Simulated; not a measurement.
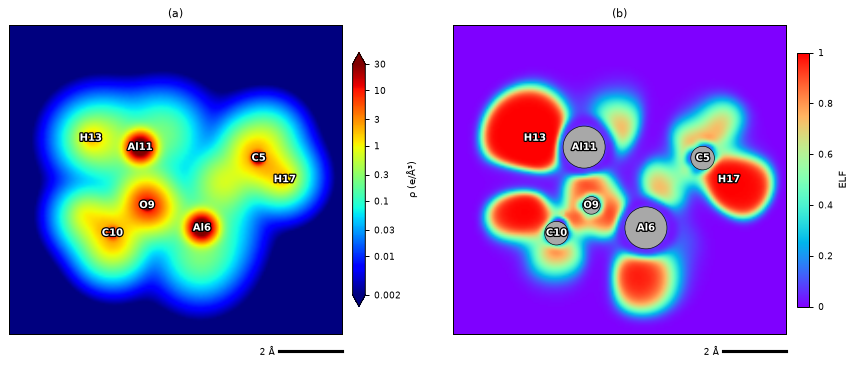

*C₃H₁₅Al₃O₃ ((H2Al-mu-OMe)3). (a) electron density; (b) ELF on the plane of atoms Al6, O9 and Al11. Grey discs cover the atomic cores in the ELF map.*

Geometry: PBE-D4/def2-SVP.

The calculation used RKS PBE0-D4/def2-TZVP.

```xyz
24

Al   -1.2168   -1.4340    0.1640
H    -1.8226   -2.3824    1.3033
H    -1.6661   -1.4820   -1.3705
O     0.6524   -1.5373    0.2490
C     1.2889   -2.1312    1.4050
Al    1.7456   -0.7474   -1.0734
H     3.2384   -0.7915   -0.5021
H     1.3484   -1.2564   -2.5363
O     0.9730    0.9632   -0.8898
C     0.8431    1.7954   -2.0575
Al    0.1787    1.4474    0.7401
H     1.1570    0.9621    1.9082
H    -0.3518    2.9534    0.5863
O    -1.3573    0.3661    0.7090
C    -2.6827    0.9098    0.8153
H     0.5113   -2.5880    2.0483
H     2.0004   -2.9171    1.0824
H     1.8300   -1.3521    1.9788
H     1.8395    2.1656   -2.3775
H     0.3851    1.2184   -2.8871
H     0.2028    2.6676   -1.8174
H    -2.6294    2.0163    0.8553
H    -3.1780    0.5363    1.7358
H    -3.2896    0.6177   -0.0692
```

> Describe what can be read from this map.

- The plane passes through C, Al, O and H nuclei.
- C–O (1.44 Å): ρ is about 1.9 e/Å³ halfway, with its minimum of 1.6 e/Å³ about 0.5 Å from C; the ELF peaks at about 0.85 between the atoms (a polar covalent bond).
- Al–O (1.89 Å): ρ at the midpoint is about 0.59 e/Å³; the ELF peaks at about 0.90 in the valence shell of O, 0.6 Å from its nucleus, and is about 0.50 at the midpoint.
- C–H (1.11 Å): ρ at the midpoint is about 2 e/Å³; the ELF climbs to about 1 towards the hydrogen, as it does in any bond to H: a covalent bond by its length.
- Al–H (1.60 Å): ρ is about 0.54 e/Å³ halfway; the ELF climbs to about 1 towards the hydrogen.

Timing: the PBE0-D4/def2-TZVP single point behind this (24 atoms in its input) took 12 s (wall time) on 4 threads of Arm Neoverse V2. Launch command: `dft run in.yaml --threads 4 --pin off --events-out ev --progress --plain --max-ram 6963MiB`. The host was shared, and the program was a development build.
